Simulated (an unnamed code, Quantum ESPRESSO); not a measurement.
# germanene, 1 layer: the gap along the path at a withheld member of a series

**Set-up.** Quantum ESPRESSO 7.5, PBE, PseudoDojo fully relativistic norm-conserving. Cell and atoms are relaxed without a field with a D3(BJ) correction and then held. Sawtooth field with dipole correction, 17 Å of vacuum in the starting cell, Fermi-Dirac smearing of 0.002 Ry; bands along a path at each field. Spin-orbit coupling with fully relativistic files. The series steps the field along the normal.

| field along the normal | gap along the path (eV) |
| --- | --- |
| 0 V/Å | 0.0242 |
| 0.1 V/Å | 0.0167 |
| 0.2 V/Å | 0.0094 |
| 0.4 V/Å | 0.0055 |

To predict: What is the gap along the path at 0.3 V/Å?

**Worked estimate.** The rows at 0.2 V/Å and 0.4 V/Å give a slope of (0.0055 − (0.0094))/(0.4 − (0.2)) = −0.0195, so a straight line gives 0.0075 eV. A parabola through these and the row at 0.1 V/Å gives 0.0057 eV.

**The withheld run.** 0.0019 eV. The line misses by +0.0056 and the parabola by +0.0038 eV. Neither catches the point well; the series is not smooth on this step.

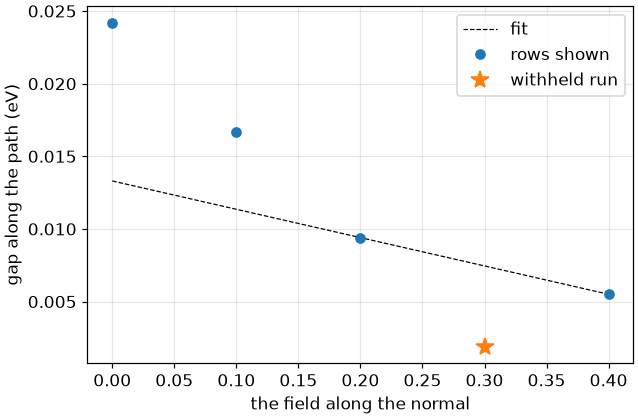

The rows shown, the fit and the withheld run.

Caveats: Ions are held; semilocal gaps are too small; in strong fields empty levels can belong to the vacuum; one stacking. Members without a usable value, or on the other side of zero field or charge, are not listed.

Measured cost of this study's runs, whether or not they are used above (Ge, 2 atoms), all on 4 MPI ranks of Arm Neoverse V1, shared host:

| program | run | level | k-mesh | cutoff | runs | wall time |
| --- | --- | --- | --- | --- | --- | --- |
| Quantum ESPRESSO's pw.x | SCF | PBE, spin-orbit | 6×6×1 | 70 Ry | 7 | 1.9 to 2.6 min each |
| Quantum ESPRESSO's pp.x | post-processing | PBE | – | – | 7 | 0.88 to 0.9 s each |
| Quantum ESPRESSO's pw.x | bands at fixed density | PBE, spin-orbit | – | 70 Ry | 7 | 2 to 2.4 min each |

Each time is that of one step. Some steps read the files of earlier runs, which need not all be listed here.
